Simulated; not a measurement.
# SnGe2O3: from a guess to a relaxed structure, part 2 of 4

Where does this trial cell of SnGe2O3 go when cell and atoms are let free?

DFT PBE, scalar-relativistic, plane waves, PAW.

## Step 3: Coarse relaxation

input.yaml reads:

```yaml
crystal:
  lattice:
    - [3.66373541, 0.0, 0.0]
    - [0.0, 3.66373541, 0.0]
    - [0.0, 0.0, 13.98039775]
  atoms:
    - { symbol: Sn, position: [0.0, 0.0, 0.0795] }
    - { symbol: Sn, position: [0.0, 0.0, 0.74616667] }
    - { symbol: Ge, position: [0.0, 0.0, 0.41283333] }
    - { symbol: Ge, position: [0.5, 0.5, 0.25383333] }
    - { symbol: Ge, position: [0.5, 0.5, 0.58716667] }
    - { symbol: Ge, position: [0.5, 0.5, 0.9205] }
    - { symbol: O, position: [0.0, 0.5, 0.0] }
    - { symbol: O, position: [0.0, 0.5, 0.33333333] }
    - { symbol: O, position: [0.0, 0.5, 0.66666667] }
    - { symbol: O, position: [0.5, 0.0, 0.0] }
    - { symbol: O, position: [0.5, 0.0, 0.33333333] }
    - { symbol: O, position: [0.5, 0.0, 0.66666667] }
basis:
  ecutwfc: 420
kpoints:
  mp_grid: { grid: [6, 6, 2] }
hamiltonian:
  xc: pbe
scf:
  occupations: { method: gaussian, width: 0.1 }
  lower_state_search: "off"
output:
  forces: true
  stress: true
  eigenvalues: true
relax:
  adjacent_minimum: "off"
  f_tol: 0.04
  max_steps: 70
  cell: { stress_tol: 0.4 }
```

Started as:

```console
dft run input.yaml --threads 1 --pin off --max-ram 2560MiB --backend cpu --events-out ev --progress --plain --runs-dir out
```

The log of the run:

```text
Warning: RAYON_NUM_THREADS=1 ignored (pool sized by the plan → 1); use --threads N
Engine: dft, x86_64-unknown-linux-gnu
[... 5 set-up lines as earlier in the session ...]
  parameter kappa = 0.804
  parameter beta = 0.06672455060314922
  exchange = pbe_x(kappa = kappa, mu = beta*pi^2/3)
  correlation = pbe_c(beta = beta)
Crystal: 12 atoms, lattice volume = 187.658 Å³
Basis set: ecut = 420 eV, 3663 PW (Γ), exchange–correlation on 50×50×192 points (8 copies of the dense FFT grid, shifted against one another)
Bands: 72, of which v1, the nominal top of the filled ones, is band 60 counted from 1 (59 counted from 0)
[... 1 set-up line as earlier in the session ...]
Space group: P4mm (ITA 99), of the structure as read, at distance tolerance 5.7e-5 Å
k-points: 20 of 72
Non-local potential: Sn, projectors of the file, l = 0: 2, l = 1: 2, l = 2: 2, l = 3: 2
Non-local potential: Ge, projectors of the file, l = 0: 2, l = 1: 2, l = 2: 3, l = 3: 1
Non-local potential: O, projectors of the file, l = 0: 2, l = 1: 2, l = 2: 1
PAW form: soft (Blöchl's): semilocal exchange-correlation on the pseudo side does not see the compensation charge
PAW one-centre angular grid: Sn, 590 points (default); XC on 64 Gauss nodes
PAW one-centre angular grid: Ge, 590 points (default); XC on 64 Gauss nodes
PAW one-centre angular grid: O, 110 points (default); XC on 64 Gauss nodes
Initial density: superposition of atomic densities (neutral atoms: chi_scale 0, normalization atom), corrected by the library's trained network
Initial wavefunctions: pseudopotential atomic-orbital guess
Functional: x = pbe(κ = 0.804, μ = 0.2195149727645171), c = pbe(β = 0.06672455060314922)
SCF iter   1: F=—  HF=-32631.001078 eV  |F-HF|=—  |Δ(HF+E_count)|=         —  Δρ=3.14e-3  dr2=3.80e-2  ethr=1.77e-3  ⟨swp⟩=5.9  Hψ=5488  notcnv=0
preconditioner: auto → Resta (q_TF=auto, 2.532 Å⁻¹)  ε∞=3.3  [insulator: Δε(μ)=0.474 eV  Ē_g=19.407 eV  σ=0.100 eV  W_gap=1.00  n_scr=58 (ndim 8)  ℏωp=29.7 eV  f_vac=0.024  D(μ)=0.00/eV (n_scr^D=0)  ε∞_Penn≈3.3]
SCF iter   2: F=—  HF=-32630.995679 eV  |F-HF|=—  |Δ(HF+E_count)|=   5.40e-3  Δρ=1.90e-3  dr2=5.50e-3  ethr=3.17e-5  ⟨swp⟩=2.2  Hψ=2138  notcnv=0
SCF iter   3: F=—  HF=-32630.995441 eV  |F-HF|=—  |Δ(HF+E_count)|=   2.38e-4  Δρ=9.43e-4  dr2=1.61e-3  ethr=4.58e-6  ⟨swp⟩=2.0  Hψ=1869  notcnv=0
SCF iter   4: F=—  HF=-32630.995534 eV  |F-HF|=—  |Δ(HF+E_count)|=   9.30e-5  Δρ=2.87e-4  dr2=1.54e-4  ethr=1.34e-6  ⟨swp⟩=2.0  Hψ=1840  notcnv=0
SCF iter   5: F=—  HF=-32630.995569 eV  |F-HF|=—  |Δ(HF+E_count)|=   3.48e-5  Δρ=9.02e-5  dr2=1.45e-5  ethr=1.29e-7  ⟨swp⟩=2.0  Hψ=2529  notcnv=0
SCF iter   6: F=—  HF=-32630.995353 eV  |F-HF|=—  |Δ(HF+E_count)|=   2.16e-4  Δρ=4.50e-5  dr2=3.16e-6  ethr=1.21e-8  ⟨swp⟩=2.0  Hψ=2529  notcnv=0
SCF iter   7: F=—  HF=-32630.995356 eV  |F-HF|=—  |Δ(HF+E_count)|=   2.31e-6  Δρ=2.46e-5  dr2=1.01e-6  ethr=2.63e-9  ⟨swp⟩=2.0  Hψ=1901  notcnv=0
SCF iter   8: F=-32630.995356 eV  HF=-32630.995356 eV  |F-HF|=5.41e-8  |Δ(HF+E_count)|=   4.18e-8  Δρ=6.17e-6  dr2=7.52e-8  ethr=8.33e-11  ⟨swp⟩=8.6  Hψ=6848  notcnv=0
SCF 1 converged in 8 iterations: F = -32630.995356 eV  dr2 = 7.52e-8
relax step   1: F+E_penalty+E_count = -32630.99535573 eV  Δ(F+E_penalty+E_count) = +0.000e0 eV  max|allowed force component| = 1.768e0 eV/Å  Δτ_max = 0.0000 Å  P = +1.907 GPa  Ω = 187.658 Å³  (8 SCF iters, dr2 threshold 1.00e-7 eV, accepted)
Crystal: 12 atoms, lattice volume = 200.349 Å³
Basis set: ecut = 420 eV, 3895 PW (Γ), exchange–correlation on 50×50×192 points (8 copies of the dense FFT grid, shifted against one another)
Initial density: handed on by an earlier stage of this run
Initial wavefunctions: those handed on with the density
iter 1 solved again at ethr=1.69e-4 eV; its pass at ethr=3.10e-3 eV (dr2=2.02e-1 eV) is discarded
SCF iter   1: F=—  HF=-32631.368622 eV  |F-HF|=—  |Δ(HF+E_count)|=         —  Δρ=1.28e-2  dr2=2.03e-1  ethr=1.69e-4  ⟨swp⟩=1.3  Hψ=6724  notcnv=0
preconditioner: auto → Resta (q_TF=auto, 2.505 Å⁻¹)  ε∞=3.2  [insulator: Δε(μ)=0.988 eV  Ē_g=19.448 eV  σ=0.100 eV  W_gap=1.00  n_scr=58 (ndim 8)  ℏωp=28.7 eV  f_vac=0.045  D(μ)=0.00/eV (n_scr^D=0)  ε∞_Penn≈3.2]
SCF iter   2: F=—  HF=-32631.333190 eV  |F-HF|=—  |Δ(HF+E_count)|=   3.54e-2  Δρ=6.14e-3  dr2=4.18e-2  ethr=1.69e-4  ⟨swp⟩=2.3  Hψ=2891  notcnv=0
SCF iter   3: F=—  HF=-32631.330798 eV  |F-HF|=—  |Δ(HF+E_count)|=   2.39e-3  Δρ=3.14e-3  dr2=1.63e-2  ethr=3.48e-5  ⟨swp⟩=2.0  Hψ=2688  notcnv=0  defer=7
SCF iter   4: F=—  HF=-32631.329347 eV  |F-HF|=—  |Δ(HF+E_count)|=   1.45e-3  Δρ=7.11e-4  dr2=1.07e-3  ethr=1.36e-5  ⟨swp⟩=2.0  Hψ=1925  notcnv=0  defer=7
SCF iter   5: F=—  HF=-32631.329529 eV  |F-HF|=—  |Δ(HF+E_count)|=   1.82e-4  Δρ=2.70e-4  dr2=1.39e-4  ethr=8.89e-7  ⟨swp⟩=2.0  Hψ=2463  notcnv=0  defer=7
SCF iter   6: F=—  HF=-32631.329572 eV  |F-HF|=—  |Δ(HF+E_count)|=   4.27e-5  Δρ=7.96e-5  dr2=1.46e-5  ethr=1.16e-7  ⟨swp⟩=2.0  Hψ=2475  notcnv=0  defer=7
SCF iter   7: F=—  HF=-32631.329582 eV  |F-HF|=—  |Δ(HF+E_count)|=   1.01e-5  Δρ=5.92e-5  dr2=8.18e-6  ethr=1.22e-8  ⟨swp⟩=2.0  Hψ=2343  notcnv=0  defer=7
SCF iter   8: F=-32631.329582 eV  HF=-32631.329582 eV  |F-HF|=1.44e-7  |Δ(HF+E_count)|=   3.70e-7  Δρ=1.85e-5  dr2=6.56e-7  ethr=1.00e-9  ⟨swp⟩=9.1  Hψ=6425  notcnv=0
SCF 2 converged in 8 iterations: F = -32631.329582 eV  dr2 = 6.56e-7
relax step   2: F+E_penalty+E_count = -32631.32958201 eV  Δ(F+E_penalty+E_count) = -3.342e-1 eV  max|allowed force component| = 6.332e-1 eV/Å  Δτ_max = 0.1917 Å  P = -0.331 GPa  Ω = 200.349 Å³  energy of the carried Pulay correction = -3.540e-2 eV  (8 SCF iters, dr2 threshold 1.20e-6 eV, accepted)
Crystal: 12 atoms, lattice volume = 193.175 Å³
Basis set: ecut = 420 eV, 3767 PW (Γ), exchange–correlation on 50×50×192 points (8 copies of the dense FFT grid, shifted against one another)
iter 1 solved again at ethr=1.18e-4 eV; its pass at ethr=3.10e-3 eV (dr2=1.42e-1 eV) is discarded
SCF iter   1: F=—  HF=-32631.424665 eV  |F-HF|=—  |Δ(HF+E_count)|=         —  Δρ=1.14e-2  dr2=1.44e-1  ethr=1.18e-4  ⟨swp⟩=2.0  Hψ=6748  notcnv=0
preconditioner: auto → Resta (q_TF=auto, 2.520 Å⁻¹)  ε∞=3.3  [insulator: Δε(μ)=0.975 eV  Ē_g=19.328 eV  σ=0.100 eV  W_gap=1.00  n_scr=58 (ndim 8)  ℏωp=29.3 eV  f_vac=0.026  D(μ)=0.00/eV (n_scr^D=0)  ε∞_Penn≈3.3]
SCF iter   2: F=—  HF=-32631.401447 eV  |F-HF|=—  |Δ(HF+E_count)|=   2.32e-2  Δρ=5.72e-3  dr2=3.00e-2  ethr=1.18e-4  ⟨swp⟩=2.0  Hψ=2449  notcnv=0
SCF iter   3: F=—  HF=-32631.402111 eV  |F-HF|=—  |Δ(HF+E_count)|=   6.64e-4  Δρ=2.47e-3  dr2=9.47e-3  ethr=2.50e-5  ⟨swp⟩=2.0  Hψ=2352  notcnv=0
SCF iter   4: F=—  HF=-32631.400969 eV  |F-HF|=—  |Δ(HF+E_count)|=   1.14e-3  Δρ=6.17e-4  dr2=6.73e-4  ethr=7.89e-6  ⟨swp⟩=2.0  Hψ=2052  notcnv=0  defer=1
SCF iter   5: F=—  HF=-32631.401085 eV  |F-HF|=—  |Δ(HF+E_count)|=   1.17e-4  Δρ=2.53e-4  dr2=1.38e-4  ethr=5.61e-7  ⟨swp⟩=2.0  Hψ=2250  notcnv=0  defer=1
SCF iter   6: F=—  HF=-32631.401089 eV  |F-HF|=—  |Δ(HF+E_count)|=   3.35e-6  Δρ=1.06e-4  dr2=2.50e-5  ethr=1.15e-7  ⟨swp⟩=2.0  Hψ=2366  notcnv=0  defer=1
SCF iter   7: F=—  HF=-32631.401091 eV  |F-HF|=—  |Δ(HF+E_count)|=   2.60e-6  Δρ=3.17e-5  dr2=2.32e-6  ethr=2.08e-8  ⟨swp⟩=2.0  Hψ=1868  notcnv=0  defer=1
SCF iter   8: F=-32631.401093 eV  HF=-32631.401093 eV  |F-HF|=8.84e-8  |Δ(HF+E_count)|=   1.70e-6  Δρ=1.41e-5  dr2=4.29e-7  ethr=1.00e-9  ⟨swp⟩=8.9  Hψ=5878  notcnv=0
SCF 3 converged in 8 iterations: F = -32631.401093 eV  dr2 = 4.29e-7
relax step   3: F+E_penalty+E_count = -32631.40109296 eV  Δ(F+E_penalty+E_count) = -7.151e-2 eV  max|allowed force component| = 3.413e-1 eV/Å  Δτ_max = 0.1750 Å  P = -0.568 GPa  Ω = 193.175 Å³  energy of the carried Pulay correction = -1.568e-2 eV  (8 SCF iters, dr2 threshold 1.20e-6 eV, accepted)
[... 12 lines left out ...]
relax step   4: F+E_penalty+E_count = -32631.41486614 eV  Δ(F+E_penalty+E_count) = -1.377e-2 eV  max|allowed force component| = 1.617e-1 eV/Å  Δτ_max = 0.1476 Å  P = -0.002 GPa  Ω = 193.714 Å³  energy of the carried Pulay correction = -1.719e-2 eV  (8 SCF iters, dr2 threshold 1.20e-6 eV, accepted)
[... 12 lines left out ...]
relax step   5: F+E_penalty+E_count = -32631.42103500 eV  Δ(F+E_penalty+E_count) = -6.169e-3 eV  max|allowed force component| = 6.088e-2 eV/Å  Δτ_max = 0.0673 Å  P = +0.055 GPa  Ω = 194.428 Å³  energy of the carried Pulay correction = -1.918e-2 eV  (7 SCF iters, dr2 threshold 1.20e-6 eV, accepted)
[... 10 lines left out ...]
relax step   6: F+E_penalty+E_count = -32631.42136704 eV  Δ(F+E_penalty+E_count) = -3.320e-4 eV  max|allowed force component| = 1.350e-2 eV/Å  Δτ_max = 0.0096 Å  P = -0.005 GPa  Ω = 194.452 Å³  energy of the carried Pulay correction = -1.925e-2 eV  (6 SCF iters, dr2 threshold 2.32e-7 eV, accepted)
Initial wavefunctions: pseudopotential atomic-orbital guess (no wavefunctions were taken with the density)
iter 1 solved again at ethr=1.50e-7 eV; its pass at ethr=3.10e-3 eV (dr2=1.80e-4 eV) is discarded
SCF iter   1: F=—  HF=-32631.422032 eV  |F-HF|=—  |Δ(HF+E_count)|=         —  Δρ=8.80e-4  dr2=6.97e-5  ethr=1.50e-7  ⟨swp⟩=3.0  Hψ=8657  notcnv=0
preconditioner: auto → Resta (q_TF=auto, 2.517 Å⁻¹)  ε∞=3.3  [insulator: Δε(μ)=1.073 eV  Ē_g=19.394 eV  σ=0.100 eV  W_gap=1.00  n_scr=58 (ndim 8)  ℏωp=29.2 eV  f_vac=0.030  D(μ)=0.00/eV (n_scr^D=0)  ε∞_Penn≈3.3]
SCF iter   2: F=—  HF=-32631.438659 eV  |F-HF|=—  |Δ(HF+E_count)|=   1.66e-2  Δρ=4.45e-4  dr2=2.96e-5  ethr=5.81e-8  ⟨swp⟩=2.0  Hψ=2040  notcnv=0
SCF iter   3: F=—  HF=-32631.442913 eV  |F-HF|=—  |Δ(HF+E_count)|=   4.25e-3  Δρ=2.15e-4  dr2=3.30e-6  ethr=2.47e-8  ⟨swp⟩=2.0  Hψ=1912  notcnv=0
SCF iter   4: F=—  HF=-32631.444198 eV  |F-HF|=—  |Δ(HF+E_count)|=   1.28e-3  Δρ=1.19e-5  dr2=1.76e-7  ethr=2.75e-9  ⟨swp⟩=2.0  Hψ=2034  notcnv=0
SCF iter   5: F=—  HF=-32631.444199 eV  |F-HF|=—  |Δ(HF+E_count)|=   6.38e-7  Δρ=5.49e-6  dr2=6.97e-8  ethr=1.46e-10  ⟨swp⟩=2.0  Hψ=2640  notcnv=0
SCF iter   6: F=—  HF=-32631.444199 eV  |F-HF|=—  |Δ(HF+E_count)|=   2.34e-8  Δρ=2.67e-6  dr2=1.68e-8  ethr=5.81e-11  ⟨swp⟩=2.0  Hψ=2004  notcnv=0
SCF iter   7: F=-32631.444199 eV  HF=-32631.444199 eV  |F-HF|=1.96e-9  |Δ(HF+E_count)|=   1.74e-8  Δρ=1.13e-6  dr2=3.40e-9  ethr=6.40e-12  ⟨swp⟩=4.3  Hψ=4534  notcnv=0
SCF 7 converged in 7 iterations: F = -32631.444199 eV  dr2 = 3.40e-9
relax step   7: F+E_penalty+E_count = -32631.44419875 eV  Δ(F+E_penalty+E_count) = -2.283e-2 eV  max|allowed force component| = 1.377e-2 eV/Å  Δτ_max = 0.0000 Å  P = +0.169 GPa  Ω = 194.452 Å³  stress off target by 1.81e-1 GPa  SCF on the basis re-selected at this cell (its energy is not comparable with the rows above)  (7 SCF iters)
basis re-selected at this cell: Δ(F+E_penalty+E_count) = -2.283e-2 eV, ΔP = +0.175 GPa vs the last step (what re-selecting the basis moved, of the pressure what is left beyond the Pulay correction that the steps carried, after the strain that the cell walked since its last selection, with what the two solves' SCF thresholds leave and, on support functions, any second-order correction that the steps lacked; it is no measure of the basis error at this ecutwfc). This SCF's stress stands 1.81e-1 GPa from its target on what of the cell is left free (relax.cell.stress_tol is 4.00e-1 GPa) and its largest allowed force component is 1.38e-2 eV/Å (relax.f_tol is 4.00e-2 eV/Å): within both
SCF converged after 7 iterations
Free energy (F): -32631.444199 eV
Harris-Foulkes:  -32631.444199 eV  (|F-HF|=1.96e-9)
Internal energy: -32631.444199 eV  (E = F + TS)
E sigma→0 (E₀):  -32631.444199 eV
Fermi energy:    8.701027 eV
--- Per-component energies (eV) ---
  E_band       = -852.294825
  E_kinetic    = 1860.879601
  E_local      = -14208.847286  (includes V_loc(G=0)·N_el)
  E_nonlocal   = 1885.652843
  E_hartree    = 6384.504202
  E_xc         = -1507.418145
  E_vxc        = -1011.119128  (∫ρ·V_xc dr)
  E_paw        = -17285.522853  (= ΣΔE_a)
  E_vpaw       = -2147.888642  (= ΣTr[D̂ρ^β])
  E_aug_tail   = 0.015237  (compensation charges beyond the density's cutoff)
  E_ewald      = -9760.707797
  E_smearing   = -0.000000  (= −TS)
  E_closure    = -0.000000  (closes the sum)
  Σ components = -32631.444199   (vs F -32631.444199, Δ=0.00e0)
--- Forces (eV/Å), atoms counted from 1 ---
  atom   1  Sn    -0.00000000     0.00000000    -0.00702851
  atom   2  Sn    -0.00000000     0.00000000    -0.01147240
  atom   3  Ge     0.00000000     0.00000000     0.01179194
  atom   4  Ge     0.00000000    -0.00000000     0.01377181
  atom   5  Ge    -0.00000000     0.00000000    -0.00082570
  atom   6  Ge     0.00000000     0.00000000     0.00015329
  atom   7  O     -0.00000000    -0.00000000     0.00457265
  atom   8  O     -0.00000000    -0.00000000    -0.01283922
  atom   9  O     -0.00000000    -0.00000000     0.00508009
  atom  10  O      0.00000000     0.00000000     0.00457265
  atom  11  O      0.00000000     0.00000000    -0.01283922
  atom  12  O      0.00000000     0.00000000     0.00508009
  max |Σ_I F_I| component: 1.75e-5 eV/Å
--- Stress (GPa, compression-positive) ---
        0.180596       0.000000       0.000000
        0.000000       0.180596       0.000000
        0.000000       0.000000       0.146376
  P = ⅓ Tr σ = 0.1692 GPa (1.692 kbar)
--- Band table (eV; the first three rows and the last of 20) ---
  k-point 0: bands = ["-16.4005", "-16.3106", "-16.2957", "-16.2873", "-16.2809", "-16.2740", "-16.2740", "-16.2643", "-16.2468", "-16.2389", "-16.2389", "-16.2350", "-16.2289", "-16.2189", "-16.2189", "-16.2083", "-16.2014", "-16.1933", "-16.1933", "-16.1765", "-13.1011", "-13.0296", "-12.8064", "-12.7857", "-12.7857", "-12.7570", "-12.7356", "-12.7139", "-12.7139", "-12.6852", "-11.9129", "-11.7449", "-11.6655", "-9.2794", "-8.9887", "-8.9175", "-0.6782", "-0.5282", "0.4865", "1.8120", "1.8120", "2.0516", "2.2035", "2.2035", "2.2953", "2.2953", "3.9741", "4.2134", "5.1262", "5.1891", "5.2740", "5.3080", "5.3080", "5.6429", "5.6429", "5.7212", "5.7212", "7.2368", "7.5019", "7.9571", "9.3856", "10.0903", "10.7729", "12.0603", "12.0603", "12.1848", "12.1929", "12.1929", "12.8148", "12.9178", "13.7689", "13.7689"]
  k-point 1: bands = ["-16.4005", "-16.3106", "-16.2957", "-16.2873", "-16.2809", "-16.2740", "-16.2740", "-16.2644", "-16.2468", "-16.2389", "-16.2389", "-16.2350", "-16.2289", "-16.2189", "-16.2189", "-16.2083", "-16.2014", "-16.1932", "-16.1932", "-16.1765", "-13.1011", "-13.0296", "-12.8064", "-12.7857", "-12.7857", "-12.7570", "-12.7356", "-12.7139", "-12.7139", "-12.6852", "-11.9128", "-11.7451", "-11.6653", "-9.2794", "-8.9887", "-8.9175", "-0.8259", "-0.0824", "0.0554", "1.8121", "1.8121", "2.2021", "2.2021", "2.2963", "2.2963", "2.6870", "2.9323", "4.9160", "5.1231", "5.1954", "5.2706", "5.3080", "5.3080", "5.6429", "5.6429", "5.7212", "5.7212", "6.7842", "7.7357", "8.0037", "9.4178", "10.2755", "10.5222", "11.8616", "11.8616", "12.1705", "12.7932", "12.8172", "12.8172", "12.9085", "12.9085", "13.0431"]
  k-point 2: bands = ["-16.3926", "-16.3045", "-16.2959", "-16.2889", "-16.2783", "-16.2752", "-16.2730", "-16.2598", "-16.2520", "-16.2431", "-16.2393", "-16.2361", "-16.2261", "-16.2254", "-16.2187", "-16.2093", "-16.2002", "-16.1989", "-16.1931", "-16.1741", "-13.0853", "-13.0137", "-12.8595", "-12.8115", "-12.7872", "-12.7847", "-12.7456", "-12.7407", "-12.7129", "-12.6739", "-11.7442", "-11.5206", "-11.4416", "-9.4519", "-9.1449", "-9.0730", "-0.5927", "-0.4095", "0.3523", "1.8440", "2.0024", "2.0033", "2.1722", "2.3628", "2.3868", "2.4773", "3.2414", "3.5553", "4.8442", "4.8773", "4.9587", "5.0113", "5.3559", "5.3674", "5.4456", "5.7662", "5.9375", "7.4624", "7.6689", "8.1536", "10.1134", "10.5114", "10.9357", "11.2440", "11.2929", "12.2288", "12.3235", "12.4632", "13.3326", "13.6646", "13.9113", "13.9261"]
  k-point 19: bands = ["-16.3368", "-16.3368", "-16.2925", "-16.2907", "-16.2794", "-16.2758", "-16.2494", "-16.2494", "-16.2442", "-16.2440", "-16.2350", "-16.2350", "-16.2300", "-16.2220", "-16.2220", "-16.2210", "-16.2165", "-16.2153", "-16.1889", "-16.1645", "-13.0149", "-13.0149", "-12.9425", "-12.9425", "-12.8525", "-12.8018", "-12.7815", "-12.7306", "-12.7116", "-12.6398", "-10.3579", "-10.3579", "-9.9778", "-9.9778", "-9.9014", "-9.9014", "-1.4858", "-1.4091", "-1.4042", "-1.3104", "-0.2550", "-0.1544", "3.1205", "3.1205", "3.4146", "3.4146", "3.4603", "3.4603", "5.6987", "5.8669", "6.1522", "6.1912", "6.2229", "6.2625", "6.2852", "6.3412", "6.5090", "6.5198", "6.5826", "6.7356", "9.5221", "9.5221", "9.7699", "9.7699", "11.6818", "11.6818", "12.8009", "12.8009", "13.3313", "13.6013", "13.8593", "13.9195"]
--- Relaxed structure (6 steps of the walk, 6 accepted, 1 SCFs on fresh bases) ---
  F+E_penalty+E_count = -32631.44419875 eV   max|allowed force component| = 1.377e-2 eV/Å   (the final SCF, on the basis selected at the relaxed cell)
  cell:  # Å, volume = 194.4522 Å³
    - [3.7071900987467052, 1.2324671253346223e-34, 1.21985420563661e-17]
    - [1.2324671253346223e-34, 3.7071900987467052, -3.882271444804061e-33]
    - [4.654824948674472e-17, -1.4814306410797263e-32, 14.148915318321025]
  atoms:
    - { symbol: Sn, position: [3.76634819904427e-18, -1.7741492861535326e-33, 0.08458015267055073] }
    - { symbol: Sn, position: [-1.430863842015592e-18, 8.016526404101153e-34, 0.7442366820158689] }
    - { symbol: Ge, position: [-3.4947046774731475e-18, 4.376234905845381e-33, 0.408119577483821] }
    - { symbol: Ge, position: [0.5, 0.5, 0.26567138948542407] }
    - { symbol: Ge, position: [0.5, 0.5, 0.5862561295022086] }
    - { symbol: Ge, position: [0.5, 0.5, 0.9273173466530518] }
    - { symbol: O, position: [-1.432413493583997e-18, 0.5, -0.001932078196224721] }
    - { symbol: O, position: [2.0948629410628173e-18, 0.5, 0.3361589379900363] }
    - { symbol: O, position: [-6.660726516463322e-18, 0.5, 0.6576825013007265] }
    - { symbol: O, position: [0.5, -2.1421209899483396e-33, -0.001932078196224721] }
    - { symbol: O, position: [0.5, 3.6402914982557676e-33, 0.3361589379900363] }
    - { symbol: O, position: [0.5, 3.811135503589076e-34, 0.6576825013007265] }
```

Wall time 2.8 min (1 thread of Intel Xeon Platinum 8259CL at 2.50GHz (Skylake/Cascade Lake), shared host); peak memory 0.59 GiB.

Step by step:

```
step  energy from step 1 (eV/cell)  largest force component (eV/Å)  pressure (GPa)  volume (Å³)
   1                        0.0000                          1.7684            1.91       187.66
   2                       -0.3342                          0.6332           -0.33       200.35
   3                       -0.4057                          0.3413           -0.57       193.17
   4                       -0.4195                          0.1617            0.00       193.71
   5                       -0.4257                          0.0609            0.06       194.43
   6                       -0.4260                          0.0135           -0.01       194.45
   7                       -0.4488                          0.0138            0.17       194.45
```

Step 1 is the start. Step 7 repeats the geometry before it on a plane-wave basis chosen anew for that cell, so its energy need not be comparable with the rows above.

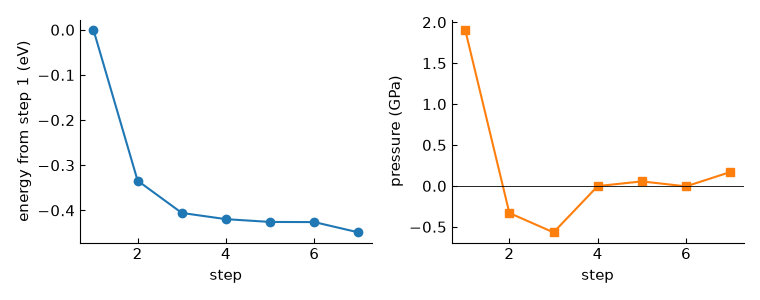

Energy and pressure along the relaxation.

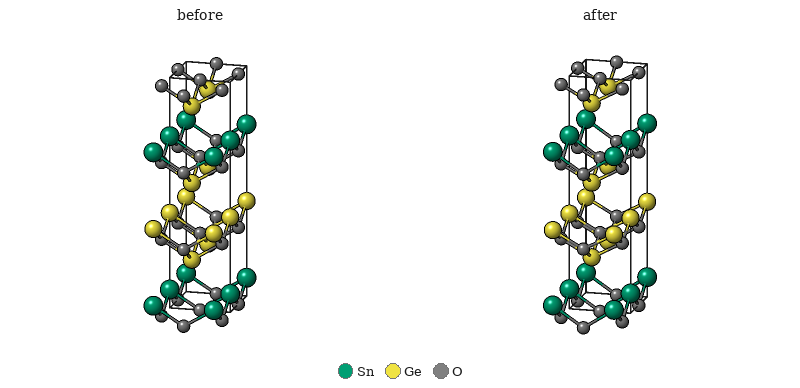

The structure before (left) and after (right) the relaxation, drawn at the same scale.

|  | before | after | change |
| --- | --- | --- | --- |
| a (Å) | 3.664 | 3.707 | +1.2 % |
| b (Å) | 3.664 | 3.707 | +1.2 % |
| c (Å) | 13.980 | 14.149 | +1.2 % |
| volume (Å³/atom) | 15.64 | 16.20 | +3.6 % |
| shortest distance (Å) | 2.143 | 2.105 | -1.8 % |
| space group (0.01 Å) | P4mm | P4mm | same |

Forces and stress were held to the start's 8 operations: a distortion of lower symmetry was not tested.

[end of part 2 of 4]
